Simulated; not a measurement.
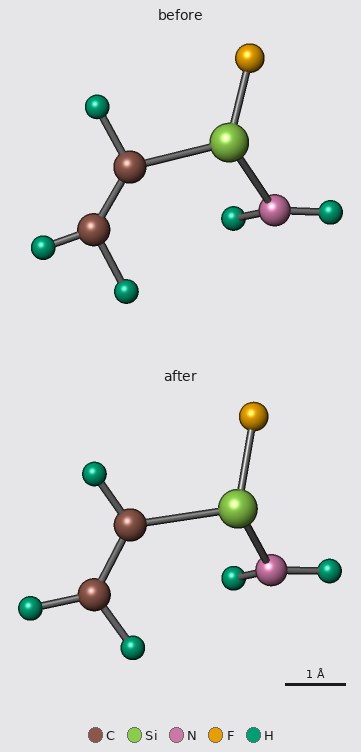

The structure of C2H5FNSi (multiplicity 2) before (top) and after (bottom) a relaxation, at one scale.

The picture is a ball-and-stick view, seen at a tilt.

Method: UKS SPW92/def2-SVP.

Input file:
```yaml
crystal:
  periodic: [false, false, false]
  atoms:
    - {symbol: C, position_ang: [-0.837303, 1.076411, -0.955663]}
    - {symbol: C, position_ang: [-0.637291, -0.165104, -0.993300]}
    - {symbol: Si, position_ang: [0.511474, -1.103166, -0.017441]}
    - {symbol: N, position_ang: [1.227322, -0.153145, 1.376087]}
    - {symbol: F, position_ang: [0.217470, -2.532545, 0.197082]}
    - {symbol: H, position_ang: [-1.411530, 1.651541, -1.376708]}
    - {symbol: H, position_ang: [-0.055456, 1.883229, -0.462700]}
    - {symbol: H, position_ang: [-1.448655, -0.927985, -1.376414]}
    - {symbol: H, position_ang: [1.996518, -0.441526, 1.878040]}
    - {symbol: H, position_ang: [0.391639, 0.362222, 1.952022]}
basis:
  gaussian: {orbitals: def2-SVP, fitting: {mean_field: def2-universal-jkfit}}
magnetization: {spin_polarized: true, initial_magnetization: 1}
hamiltonian: {xc: {name: SPW92}}
relax: {f_tol: 0.0001, max_steps: 3}
output: {forces: true}
```

Command:
```bash
dft run in.yaml --threads 4 --pin off --events-out ev --progress --plain --max-ram 10444MiB
```

> What changed between the two?

The relaxation stopped without meeting its thresholds, so the last structure isn't shown to be converged. The input was poor on purpose: steps. The energy falls by 66.0 kcal/mol in 2 geometry steps. Largest force component: 8.2 eV/Å at the start, 1.2 eV/Å at the end. The largest move after the best rigid fit is that of H6, 0.23 Å. By element the largest moves are H 0.23 Å, Si 0.19 Å, F 0.14 Å, C 0.11 Å, N 0.06 Å. Among the contacts that change: C1–H6 0.915 → 1.110 Å, Si3–F5 1.475 → 1.610 Å, N4–H10 1.138 → 1.019 Å, C1–H7 1.227 → 1.129 Å. Bond angles that change, for instance: H6–C1–H7 99.9° → 114.4°, Si3–C2–H8 106.4° → 117.1°, C2–Si3–F5 117.6° → 109.1°. The run took 1.8 s on 4 threads of Arm Neoverse V2, with other jobs on the host.
